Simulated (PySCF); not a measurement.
# H2O: NMR shifts at several levels of theory, part 2 of 2

PySCF 2.14.0. Atoms count from 0. Earlier steps stand in the parts before.

### Step 8. Nuclear shieldings: B3LYP/pcSseg-2

The job: settings as JSON, then the geometry in Å.

```
{"job": {"kind": "nmr", "xc": "B3LYP", "basis": "pcSseg-2", "pop": false}, "charge": 0, "multiplicity": 1}
O      0.004291     0.378521    -0.002555
H     -0.768585    -0.189524    -0.011120
H      0.775774    -0.191535     0.001121
```

With the program's defaults for keys left out, this is: GIAO B3LYP/pcSseg-2 NMR shielding, non-relativistic, gas phase.

Output:

```text
coarse grid: 2328 points
cycle   1  E = -76.3810038092  dE =  1.572e-02  |g| = 7.214e-01  |ddm| = 9.388e-01
cycle   2  E = -76.2227728101  dE =  1.582e-01  |g| = 1.177e+00  |ddm| = 8.062e-01
cycle   3  E = -76.4720441844  dE = -2.493e-01  |g| = 3.637e-02  |ddm| = 5.281e-01
cycle   4  E = -76.4722884496  dE = -2.443e-04  |g| = 6.789e-03  |ddm| = 1.629e-02
cycle   5  E = -76.4722944954  dE = -6.046e-06  |g| = 9.498e-04  |ddm| = 2.806e-03
final grid: 21952 points
cycle   6  E = -76.4677972151  dE = -2.569e-05  |g| = 1.545e-03  |ddm| = 7.296e-03
cycle   7  E = -76.4677970852  dE =  1.299e-07  |g| = 1.618e-03  |ddm| = 9.592e-04
cycle   8  E = -76.4677974787  dE = -3.935e-07  |g| = 4.252e-04  |ddm| = 7.416e-04
cycle   9  E = -76.4677975082  dE = -2.952e-08  |g| = 2.578e-05  |ddm| = 1.731e-04
cycle  10  E = -76.4677975083  dE = -9.994e-11  |g| = 3.307e-06  |ddm| = 1.181e-05
converged SCF energy = -76.4677975083

GIAO shielding tensors (ppm)
atom      isotropic    diamagn.    paramagn.     s11        s22        s33       span
  0 O      327.393     382.313     -54.920    299.601    322.941    359.637     60.036
  1 H       30.858      30.947      -0.089     23.655     25.007     43.914     20.259
  2 H       30.857      30.942      -0.085     23.654     25.006     43.912     20.258
```

Run time: 0.6 s. Hardware: 1 thread, shared host.

Key values: σ O0 327.4, H1 30.86 ppm (means over like atoms).

### Step 9. Nuclear shieldings: mPW1PW91/pcSseg-2

The job: settings as JSON, then the geometry in Å.

```
{"job": {"kind": "nmr", "xc": "mPW1PW91", "basis": "pcSseg-2", "pop": false}, "charge": 0, "multiplicity": 1}
O      0.004291     0.378521    -0.002555
H     -0.768585    -0.189524    -0.011120
H      0.775774    -0.191535     0.001121
```

With the program's defaults for keys left out, this is: GIAO mPW1PW91/pcSseg-2 NMR shielding, non-relativistic, gas phase.

Output:

```text
coarse grid: 2328 points
cycle   1  E = -76.3675383478  dE = -3.915e-03  |g| = 6.758e-01  |ddm| = 9.333e-01
cycle   2  E = -76.2719789576  dE =  9.556e-02  |g| = 9.970e-01  |ddm| = 6.984e-01
cycle   3  E = -76.4480758524  dE = -1.761e-01  |g| = 3.010e-02  |ddm| = 4.278e-01
cycle   4  E = -76.4482303149  dE = -1.545e-04  |g| = 5.183e-03  |ddm| = 1.156e-02
cycle   5  E = -76.4482336833  dE = -3.368e-06  |g| = 6.438e-04  |ddm| = 2.650e-03
final grid: 21952 points
cycle   6  E = -76.4441447613  dE = -2.362e-05  |g| = 1.293e-03  |ddm| = 7.567e-03
cycle   7  E = -76.4441448141  dE = -5.280e-08  |g| = 8.420e-04  |ddm| = 7.768e-04
cycle   8  E = -76.4441448951  dE = -8.096e-08  |g| = 4.590e-04  |ddm| = 4.874e-04
cycle   9  E = -76.4441449293  dE = -3.426e-08  |g| = 2.181e-05  |ddm| = 1.642e-04
cycle  10  E = -76.4441449294  dE = -7.294e-11  |g| = 2.699e-06  |ddm| = 9.953e-06
converged SCF energy = -76.4441449294

GIAO shielding tensors (ppm)
atom      isotropic    diamagn.    paramagn.     s11        s22        s33       span
  0 O      328.545     383.313     -54.768    301.284    323.038    361.314     60.031
  1 H       30.804      30.813      -0.009     23.537     24.878     43.998     20.461
  2 H       30.803      30.808      -0.005     23.536     24.877     43.996     20.460
```

Wall time 0.6 s (1 thread, shared host).

Key values: σ O0 328.5, H1 30.80 ppm (means over like atoms).

### Step 10. NMR shieldings: WP04/pcSseg-2

The job: settings as JSON, then the geometry in Å.

```
{"job": {"kind": "nmr", "xc": "WP04", "basis": "pcSseg-2", "pop": false}, "charge": 0, "multiplicity": 1}
O      0.004291     0.378521    -0.002555
H     -0.768585    -0.189524    -0.011120
H      0.775774    -0.191535     0.001121
```

Method: GIAO WP04/pcSseg-2 NMR shielding, non-relativistic, gas phase.

Output:

```text
coarse grid: 2328 points
cycle   1  E = -77.8470906218  dE =  6.859e-02  |g| = 9.757e-01  |ddm| = 9.586e-01
cycle   2  E = -77.5338518418  dE =  3.132e-01  |g| = 1.593e+00  |ddm| = 1.073e+00
cycle   3  E = -78.0052850820  dE = -4.714e-01  |g| = 6.710e-02  |ddm| = 7.541e-01
cycle   4  E = -78.0062096725  dE = -9.246e-04  |g| = 8.383e-03  |ddm| = 3.382e-02
cycle   5  E = -78.0062186502  dE = -8.978e-06  |g| = 1.587e-03  |ddm| = 3.172e-03
final grid: 21952 points
cycle   6  E = -78.0005565751  dE = -4.285e-05  |g| = 1.775e-03  |ddm| = 8.869e-03
cycle   7  E = -78.0005568017  dE = -2.267e-07  |g| = 5.685e-04  |ddm| = 6.780e-04
cycle   8  E = -78.0005568156  dE = -1.387e-08  |g| = 4.224e-04  |ddm| = 2.914e-04
cycle   9  E = -78.0005568433  dE = -2.772e-08  |g| = 8.572e-05  |ddm| = 1.825e-04
cycle  10  E = -78.0005568445  dE = -1.189e-09  |g| = 4.609e-06  |ddm| = 3.481e-05
cycle  11  E = -78.0005568445  dE = -4.064e-12  |g| = 2.367e-07  |ddm| = 2.677e-06
converged SCF energy = -78.0005568445

GIAO shielding tensors (ppm)
atom      isotropic    diamagn.    paramagn.     s11        s22        s33       span
  0 O      315.762     384.580     -68.819    285.934    306.597    354.754     68.821
  1 H       30.858      30.785       0.073     23.773     25.353     43.446     19.673
  2 H       30.857      30.780       0.077     23.773     25.353     43.444     19.672
```

Run time: 0.6 s. Hardware: 1 thread, shared host.

Key values: σ O0 315.8, H1 30.86 ppm (means over like atoms).

### Step 11. Shielding tensors: B97-2/pcSseg-2

The job: settings as JSON, then the geometry in Å.

```
{"job": {"kind": "nmr", "xc": "B97-2", "basis": "pcSseg-2", "pop": false}, "charge": 0, "multiplicity": 1}
O      0.004291     0.378521    -0.002555
H     -0.768585    -0.189524    -0.011120
H      0.775774    -0.191535     0.001121
```

With the program's defaults for keys left out, this is: GIAO B97-2/pcSseg-2 NMR shielding, non-relativistic, gas phase.

Output:

```text
coarse grid: 2328 points
cycle   1  E = -76.3557585713  dE =  3.610e-03  |g| = 6.883e-01  |ddm| = 9.361e-01
cycle   2  E = -76.2439170670  dE =  1.118e-01  |g| = 1.042e+00  |ddm| = 7.322e-01
cycle   3  E = -76.4401700658  dE = -1.963e-01  |g| = 3.008e-02  |ddm| = 4.580e-01
cycle   4  E = -76.4403296933  dE = -1.596e-04  |g| = 5.903e-03  |ddm| = 1.230e-02
cycle   5  E = -76.4403339677  dE = -4.274e-06  |g| = 7.660e-04  |ddm| = 2.644e-03
final grid: 21952 points
cycle   6  E = -76.4382731997  dE = -2.685e-05  |g| = 1.166e-03  |ddm| = 7.623e-03
cycle   7  E = -76.4382732111  dE = -1.148e-08  |g| = 8.832e-04  |ddm| = 7.519e-04
cycle   8  E = -76.4382733116  dE = -1.005e-07  |g| = 4.094e-04  |ddm| = 4.853e-04
cycle   9  E = -76.4382733393  dE = -2.770e-08  |g| = 1.660e-05  |ddm| = 1.512e-04
cycle  10  E = -76.4382733394  dE = -3.661e-11  |g| = 2.397e-06  |ddm| = 6.648e-06
converged SCF energy = -76.4382733394

GIAO shielding tensors (ppm)
atom      isotropic    diamagn.    paramagn.     s11        s22        s33       span
  0 O      327.700     383.414     -55.715    300.136    322.522    360.441     60.306
  1 H       30.877      30.882      -0.005     23.636     25.010     43.986     20.350
  2 H       30.876      30.877      -0.001     23.635     25.009     43.984     20.349
```

Wall time 0.6 s (1 thread, shared host).

This run: σ O0 327.7, H1 30.88 ppm (means over like atoms).

### Step 12. Nuclear shieldings: BHandHLYP/pcSseg-2

The job: settings as JSON, then the geometry in Å.

```
{"job": {"kind": "nmr", "xc": "BHandHLYP", "basis": "pcSseg-2", "pop": false}, "charge": 0, "multiplicity": 1}
O      0.004291     0.378521    -0.002555
H     -0.768585    -0.189524    -0.011120
H      0.775774    -0.191535     0.001121
```

With the program's defaults for keys left out, this is: GIAO BHandHLYP/pcSseg-2 NMR shielding, non-relativistic, gas phase.

Output:

```text
coarse grid: 2328 points
cycle   1  E = -76.3637807820  dE = -5.449e-02  |g| = 5.898e-01  |ddm| = 9.316e-01
cycle   2  E = -76.3490603185  dE =  1.472e-02  |g| = 6.725e-01  |ddm| = 5.139e-01
cycle   3  E = -76.4257125002  dE = -7.665e-02  |g| = 2.528e-02  |ddm| = 2.676e-01
cycle   4  E = -76.4258190864  dE = -1.066e-04  |g| = 3.866e-03  |ddm| = 9.242e-03
cycle   5  E = -76.4258219812  dE = -2.895e-06  |g| = 4.991e-04  |ddm| = 3.257e-03
final grid: 21952 points
cycle   6  E = -76.4229761446  dE = -1.154e-05  |g| = 1.416e-03  |ddm| = 5.062e-03
cycle   7  E = -76.4229762713  dE = -1.267e-07  |g| = 1.229e-03  |ddm| = 9.443e-04
cycle   8  E = -76.4229765069  dE = -2.357e-07  |g| = 2.089e-04  |ddm| = 5.040e-04
cycle   9  E = -76.4229765167  dE = -9.723e-09  |g| = 1.951e-05  |ddm| = 1.108e-04
cycle  10  E = -76.4229765168  dE = -1.557e-10  |g| = 3.852e-06  |ddm| = 1.959e-05
converged SCF energy = -76.4229765168

GIAO shielding tensors (ppm)
atom      isotropic    diamagn.    paramagn.     s11        s22        s33       span
  0 O      328.103     382.715     -54.612    301.798    320.687    361.823     60.025
  1 H       30.558      30.714      -0.156     23.209     24.502     43.962     20.753
  2 H       30.556      30.709      -0.152     23.208     24.501     43.960     20.752
```

Run time: 0.5 s. Hardware: 1 thread, shared host.

Key values: σ O0 328.1, H1 30.56 ppm (means over like atoms).

### Step 13. Shielding tensors: CAM-B3LYP/pcSseg-2

The job: settings as JSON, then the geometry in Å.

```
{"job": {"kind": "nmr", "xc": "CAM-B3LYP", "basis": "pcSseg-2", "pop": false}, "charge": 0, "multiplicity": 1}
O      0.004291     0.378521    -0.002555
H     -0.768585    -0.189524    -0.011120
H      0.775774    -0.191535     0.001121
```

Method: GIAO CAM-B3LYP/pcSseg-2 NMR shielding, non-relativistic, gas phase.

Output:

```text
coarse grid: 2328 points
cycle   1  E = -76.3691548083  dE = -4.126e-02  |g| = 6.519e-01  |ddm| = 9.333e-01
cycle   2  E = -76.3301177559  dE =  3.904e-02  |g| = 8.265e-01  |ddm| = 5.852e-01
cycle   3  E = -76.4437163835  dE = -1.136e-01  |g| = 2.948e-02  |ddm| = 3.173e-01
cycle   4  E = -76.4438450084  dE = -1.286e-04  |g| = 4.088e-03  |ddm| = 1.070e-02
cycle   5  E = -76.4438480462  dE = -3.038e-06  |g| = 8.021e-04  |ddm| = 3.897e-03
final grid: 21952 points
cycle   6  E = -76.4398286188  dE = -2.075e-05  |g| = 1.791e-03  |ddm| = 6.486e-03
cycle   7  E = -76.4398286314  dE = -1.264e-08  |g| = 1.751e-03  |ddm| = 1.150e-03
cycle   8  E = -76.4398290964  dE = -4.649e-07  |g| = 2.584e-04  |ddm| = 6.841e-04
cycle   9  E = -76.4398291086  dE = -1.226e-08  |g| = 2.523e-05  |ddm| = 1.112e-04
cycle  10  E = -76.4398291088  dE = -1.783e-10  |g| = 3.949e-06  |ddm| = 2.244e-05
converged SCF energy = -76.4398291088

GIAO shielding tensors (ppm)
atom      isotropic    diamagn.    paramagn.     s11        s22        s33       span
  0 O      331.224     382.119     -50.896    304.468    326.030    363.172     58.704
  1 H       30.657      30.841      -0.184     23.370     24.656     43.946     20.575
  2 H       30.656      30.837      -0.181     23.370     24.655     43.944     20.574
```

Wall time 0.7 s (1 thread, shared host).

Key values: σ O0 331.2, H1 30.66 ppm (means over like atoms).

### Step 14. Comparing the runs: NMR shifts

Isotropic shieldings (ppm), means over like atoms, with basis size and wall time:

```tsv
run	H1	O0	functions	time
BLYP/pcSseg-2	31.10	326.8	64	0.7 s
BP86/pcSseg-2	31.08	327.6	64	0.7 s
OPBE/pcSseg-2	31.07	330.6	64	0.7 s
KT2/pcSseg-2	31.07	325.9	64	0.7 s
KT3/pcSseg-2	31.16	325.3	64	0.7 s
B97-D/pcSseg-2	31.10	326.7	64	0.7 s
B3LYP/pcSseg-2	30.86	327.4	64	0.6 s
mPW1PW91/pcSseg-2	30.80	328.5	64	0.6 s
WP04/pcSseg-2	30.86	315.8	64	0.6 s
B97-2/pcSseg-2	30.88	327.7	64	0.6 s
BHandHLYP/pcSseg-2	30.56	328.1	64	0.5 s
CAM-B3LYP/pcSseg-2	30.66	331.2	64	0.7 s
```

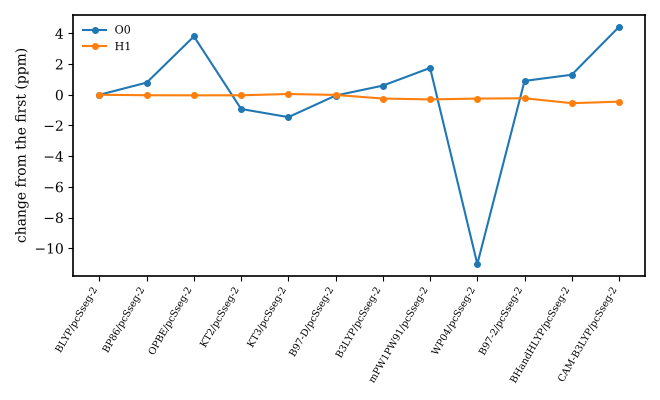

How the tabulated atoms move from run to run.

### Step 15. What came out

This closing draws on all 2 parts.

```
                                                              quantity                  value
shieldings of H, O (BLYP/pcSseg-2, a mean where the table joins atoms)  H1 31.1, O0 326.8 ppm
                                          range of the shielding of O0     315.8 to 331.2 ppm
```

**Reading.** Single values in the summary come from the first run of each kind that ended normally (BLYP/pcSseg-2), which need not be the best level. At BLYP/pcSseg-2: Shielding is most anisotropic at O0 (span 59 ppm, paramagnetic term -55 ppm). In ppm, O0 moves most: its shielding spreads over 15.5 ppm, from 315.8 (WP04/pcSseg-2) to 331.2 (CAM-B3LYP/pcSseg-2).
